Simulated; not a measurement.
**Frequency calculation, with input and output: AlNH3**

The run: frequency calculation of AlNH3, multiplicity 2, SMILES [NH2][AlH]. Method and program: PBE/def2-SVP, UKS.

The geometry was optimised with PBE/def2-SVP. Figures and captions count atoms from 1; the log counts them from 0 in places.

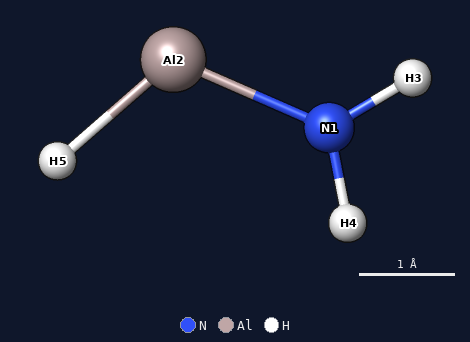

**Figure 1.** The structure as given in the input (ball-and-stick view, seen on its broad side; atoms are numbered from 1 in the order of the input). Sticks mark near contacts. Bond lengths as drawn: Al–H 1.62 Å, Al–N 1.79 Å and H–N 1.02 to 1.03 Å.

## Input file
```yaml
crystal:
  periodic: [false, false, false]
  atoms:
    - {symbol: "N", position_ang: [-0.115634, -0.664498, 0.176947]}
    - {symbol: Al, position_ang: [0.850173, 0.846215, 0.123713]}
    - {symbol: H, position_ang: [0.148235, -1.525072, 0.663094]}
    - {symbol: H, position_ang: [-1.023933, -0.791406, -0.281528]}
    - {symbol: H, position_ang: [0.191160, 2.061162, -0.723626]}
basis:
  gaussian:
    orbitals: def2-SVP
magnetization:
  spin_polarized: true
  initial_magnetization: 1
hamiltonian:
  xc: pbe
phonons:
  temperatures: {t_min: 298.15, t_max: 298.15, t_step: 1}
```

Machine: 1 thread of Arm Neoverse V2, 112 GiB of memory available, shared host.

Run as:
```bash
dft run job.yaml --threads 1 --pin off --max-ram 3480MiB --events-out events.jsonl --progress --plain --runs-dir runs
```

## Log
```
Functional definition: PBE
  name "PBE"
  parameter kappa = 0.804
  parameter beta = 0.06672455060314922
  exchange = pbe_x(kappa = kappa, mu = beta*pi^2/3)
  correlation = pbe_c(beta = beta)
539 factors; their error is unknown
mean field evaluation 1: about -8117.0282 eV, gradient 4.6e1 eV
mean field evaluation 2: about -8059.8564 eV, gradient 9.3e1 eV
mean field evaluation 4: about -8126.0624 eV, gradient 4.6e0 eV
mean field evaluation 8: about -8126.2636 eV, gradient 1.2e-1 eV
mean field -8126.26370513 eV, -298.6346829842 hartree, gradient 6.7e-5 eV, S^2 0.752683; 0 other end points of the search recorded, 0 dependent functions left out
the calculation of the forces begins
reference -8126.26374072 eV, -298.6346842920 hartree; 12, 11 occupied and 35, 36 virtual orbitals, 539 factors
these checks for a lower state are left out or cut short: stability, starts, cluster_reference, orbital_swaps, neighbouring_geometries, increment
539 factors; their error is unknown
mean field evaluation 16: about -8126.2932 eV, gradient 1.3e-1 eV
mean field -8126.26356405 eV, -298.6346777997 hartree, gradient 2.9e-6 eV, S^2 0.752676; 0 other end points of the search recorded, 0 dependent functions left out
[... from here on the field's lines of each further geometry are left out, up to the last ...]
the calculation of the forces begins
reference -8126.26373094 eV, -298.6346839326 hartree; 12, 11 occupied and 35, 36 virtual orbitals, 539 factors
these checks for a lower state are left out or cut short: stability, starts, cluster_reference, orbital_swaps, neighbouring_geometries, increment
539 factors; their error is unknown
mean field evaluation 192: about -8126.2637 eV, gradient 7.4e-6 eV
mean field -8126.26369445 eV, -298.6346825918 hartree, gradient 1.0e-6 eV, S^2 0.752686; 0 other end points of the search recorded, 0 dependent functions left out
the calculation of the forces begins
reference -8126.26373004 eV, -298.6346838996 hartree; 12, 11 occupied and 35, 36 virtual orbitals, 539 factors
Total energy: -8126.26374072 eV, -298.6346842920 hartree
Atom 0 at    -0.115634    -0.664498     0.176947 Å, force     0.000079     0.000026     0.000134 eV/Å
Atom 1 at     0.850173     0.846215     0.123713 Å, force     0.000830    -0.000184     0.000215 eV/Å
Atom 2 at     0.148235    -1.525072     0.663094 Å, force     0.000360     0.000677     0.000133 eV/Å
Atom 3 at    -1.023933    -0.791406    -0.281528 Å, force    -0.000846    -0.000046    -0.000663 eV/Å
Atom 4 at     0.191160     2.061162    -0.723626 Å, force    -0.000423    -0.000474     0.000180 eV/Å
Dipole moment:    -0.108060    -0.294167     0.055309 e Å
Vibrations: 387.96 448.13 492.72 691.70 778.21 1465.33 1764.59 3473.10 3573.85 cm⁻¹, zero-point energy 0.810583 eV
```

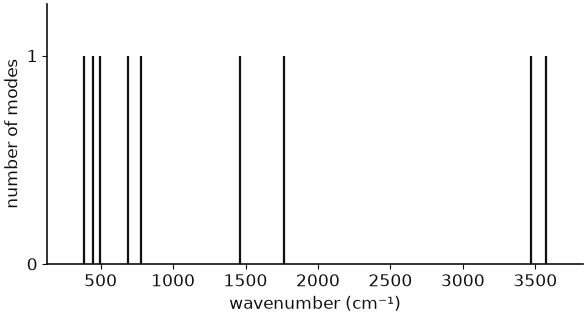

**Figure 2.** Harmonic vibrational wavenumbers from the force constants; neighbouring modes closer than 14 cm⁻¹ are counted in one stick. 9 modes from 388 to 3574 cm⁻¹, none imaginary.

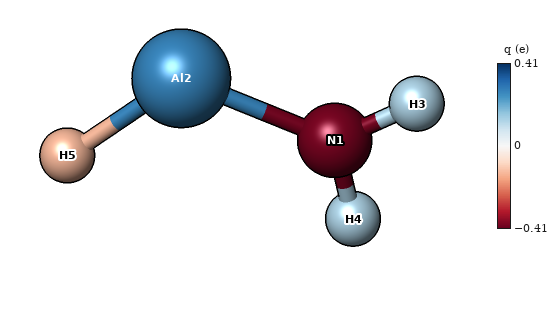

**Figure 3.** Mulliken charges, as the colour of each atom (ball-and-stick view, seen at a tilt; atoms are numbered from 1 in the order of the input; Mulliken charges depend strongly on the basis). By element: N −0.39, Al +0.27 and H −0.13 to +0.13 e.

## Summary

- outcome: converged
- total energy: −298.634684 hartree
- basis functions: 47
- largest force: 0.001 eV/Å
- ⟨S²⟩: 0.753
- zero-point energy: 0.029788 hartree
- dipole moment: 1.53 D
- wavenumbers, lowest and highest: 388 and 3574 cm⁻¹
- wall time: 20 s
- peak memory: 0.1 GiB
